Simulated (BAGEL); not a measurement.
# UHF/3-21G (density fitting with qzvpp-jkfit) run of C2HCl2 (SMILES [CH]=C(Cl)Cl)

What is the vertical ionisation energy of C2HCl2 at UHF/3-21G (density fitting with qzvpp-jkfit)? 

Program for the calculation: BAGEL 1.2.2.

4 further runs of the same task are left out: 3 that didn't finish, 1 set aside as unsound or not needed.

### Step 1. The structure to begin with

C2HCl2: 5 atoms, total charge 0, spin state doublet. As SMILES, `[CH]=C(Cl)Cl`. The coordinates come from a GFN2-xTB relaxation.

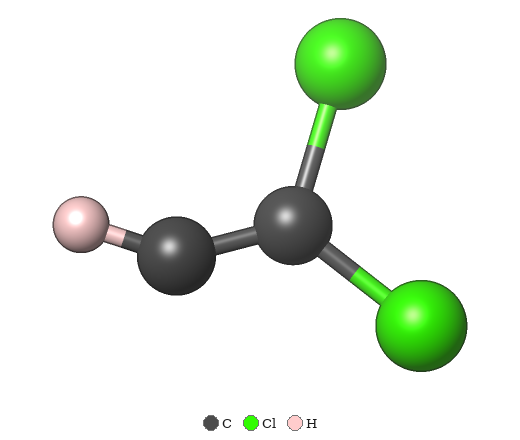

The structure, seen from a chosen angle (carbon dark grey, chlorine green, hydrogen pink).

### Step 2. A single-point energy at UHF/3-21G (density fitting with qzvpp-jkfit)

calc.json

```json
{ "bagel" : [

{
  "title" : "molecule",
  "basis" : "3-21g",
  "df_basis" : "qzvpp-jkfit",
  "angstrom" : "true",
  "geometry" : [
    { "atom" : "C", "xyz" : [      -0.005870,       0.986130,       0.121480 ] },
    { "atom" : "C", "xyz" : [       0.156830,      -0.278840,       0.073800 ] },
    { "atom" : "Cl", "xyz" : [       1.405880,      -1.182510,       0.827250 ] },
    { "atom" : "Cl", "xyz" : [      -0.968320,      -1.340400,      -0.844390 ] },
    { "atom" : "H", "xyz" : [      -0.588520,       1.815610,      -0.178140 ] }
  ]
},

{
  "title" : "uhf",
  "nopen" : 1
},

{
  "title" : "print",
  "file" : "orbitals.molden",
  "orbitals" : "true"
}

]}
```

Command:

```sh
$ BAGEL_NUM_THREADS=1 BAGEL calc.json > calc.out
```

The log of the run:

```text
* using 1 threads per process

  ===============================================================
  ===============================================================

  *** Geometry ***

  { "atom" : "C", "xyz" : [     -0.011093,      1.863516,      0.229564 ] },
  { "atom" : "C", "xyz" : [      0.296366,     -0.526931,      0.139462 ] },
  { "atom" : "Cl", "xyz" : [      2.656728,     -2.234620,      1.563276 ] },
  { "atom" : "Cl", "xyz" : [     -1.829860,     -2.532989,     -1.595666 ] },
  { "atom" : "H", "xyz" : [     -1.112142,      3.431006,     -0.336636 ] },

  Number of auxiliary basis functions:      424

  Since a DF basis is specified, we compute 2- and 3-index integrals:
    o Being stored without compression. Storage requirement is 0.007 GB

  Number of basis functions:       46
  Number of electrons      :       47

    * METHOD: MOLECULE                             0.12

  *** Open-shell HF ***

  === Nuclear Repulsion ===
   178.7177314370

      * DIIS with orbital gradients will be used.

  === UHF iteration (3-21g) ===
      0       -990.28308523          0.03057983           0.05
      1       -990.34251997          0.01769032           0.05
      2       -990.35577181          0.01052436           0.05
      3       -990.36155877          0.00170005           0.05
      4       -990.36335028          0.00054839           0.05
      5       -990.36410608          0.00024543           0.05
      6       -990.36509840          0.00011202           0.05
      7       -990.36574841          0.00009988           0.05
      8       -990.36653467          0.00009486           0.05
      9       -990.36797181          0.00007470           0.05
     10       -990.36798316          0.00003740           0.05
     11       -990.36800595          0.00004826           0.05
     12       -990.36808935          0.00001296           0.05
     13       -990.36809031          0.00000970           0.05
     14       -990.36809345          0.00000265           0.05
     15       -990.36809349          0.00000120           0.05
     16       -990.36809352          0.00000041           0.05
     17       -990.36809353          0.00000018           0.05
     18       -990.36809353          0.00000007           0.05
     19       -990.36809353          0.00000003           0.05
     20       -990.36809353          0.00000002           0.05
     21       -990.36809353          0.00000001           0.05
    * SCF iteration converged.

    * S^2 (UHF) is 0.9853

    * Permanent dipole moment:
           (    0.162382,    -0.853871,     0.004228) a.u.

    * METHOD: UHF                                  1.16

    * METHOD: PRINT                                0.01

  ===============================================================
```

Wall time 1.4 s (1 thread of Arm Neoverse V1, shared host).

### Step 3. The singlet cation

Edit calc.json of step 2 so:

```diff
@@ -6,3 +6,3 @@
   "df_basis" : "qzvpp-jkfit",
-  "angstrom" : "true",
+  "angstrom" : true,
   "geometry" : [
@@ -16,12 +16,5 @@
 
-{
-  "title" : "uhf",
-  "nopen" : 1
-},
+{ "title" : "hf", "charge" : 1 },
 
-{
-  "title" : "print",
-  "file" : "orbitals.molden",
-  "orbitals" : "true"
-}
+{ "title" : "print", "file" : "orbitals.molden", "orbitals" : true }
```

Command:

```sh
$ BAGEL_NUM_THREADS=1 BAGEL calc.json > calc.out
```

The log of the run:

```text
* using 1 threads per process

  ===============================================================
  ===============================================================

  *** Geometry ***

  { "atom" : "C", "xyz" : [     -0.011093,      1.863516,      0.229564 ] },
  { "atom" : "C", "xyz" : [      0.296366,     -0.526931,      0.139462 ] },
  { "atom" : "Cl", "xyz" : [      2.656728,     -2.234620,      1.563276 ] },
  { "atom" : "Cl", "xyz" : [     -1.829860,     -2.532989,     -1.595666 ] },
  { "atom" : "H", "xyz" : [     -1.112142,      3.431006,     -0.336636 ] },

  Number of auxiliary basis functions:      424

  Since a DF basis is specified, we compute 2- and 3-index integrals:
    o Being stored without compression. Storage requirement is 0.007 GB

  Number of basis functions:       46
  Number of electrons      :       47

    * METHOD: MOLECULE                             0.12

  *** RHF ***

  === Nuclear Repulsion ===
   178.7177314370

      * DIIS with orbital gradients will be used.

  === RHF iteration (3-21g) ===
      0       -989.86251550          0.02053796           0.03
      1       -989.95694482          0.01206461           0.03
      2       -989.98888212          0.00219131           0.03
      3       -989.99142754          0.00066274           0.03
      4       -989.99175095          0.00031250           0.03
      5       -989.99182458          0.00010832           0.03
      6       -989.99183715          0.00004499           0.03
      7       -989.99183911          0.00001816           0.03
      8       -989.99183957          0.00000735           0.03
      9       -989.99183962          0.00000222           0.03
     10       -989.99183963          0.00000088           0.03
     11       -989.99183963          0.00000040           0.03
     12       -989.99183963          0.00000018           0.03
     13       -989.99183963          0.00000007           0.03
     14       -989.99183963          0.00000003           0.03
     15       -989.99183963          0.00000002           0.03
     16       -989.99183963          0.00000001           0.03
     17       -989.99183963          0.00000001           0.03
    * SCF iteration converged.

    * Permanent dipole moment:
           (    0.353384,    -2.214232,    -0.036269) a.u.

    * METHOD: HF                                   0.57

    * METHOD: PRINT                                0.01

  ===============================================================
```

It took 0.83 s on 1 thread of Arm Neoverse V1, shared host.

### Step 4. What came out

Level: UHF/3-21G (density fitting with qzvpp-jkfit).

| quantity | value |
| --- | --- |
| doublet C2HCl2: total energy | -990.36809 Eh |
| doublet C2HCl2: dipole moment | 2.21 D |
| doublet C2HCl2: ⟨S²⟩ | 0.985 |
| singlet cation: total energy | -989.99184 Eh |
| singlet cation: HOMO energy | -18.18 eV |
| singlet cation: LUMO energy | -8.20 eV |
| singlet cation: HOMO–LUMO gap | 9.98 eV |
| vertical ionisation energy (to the singlet cation) | 10.238 eV |

**Reading.** Removing an electron at fixed nuclei costs 10.24 eV (236 kcal/mol). Only the singlet of the ionised species was computed; a triplet could lie lower. ⟨S²⟩ (doublet C2HCl2) is 0.99 where a pure doublet has 0.75: the reference is spin-contaminated.
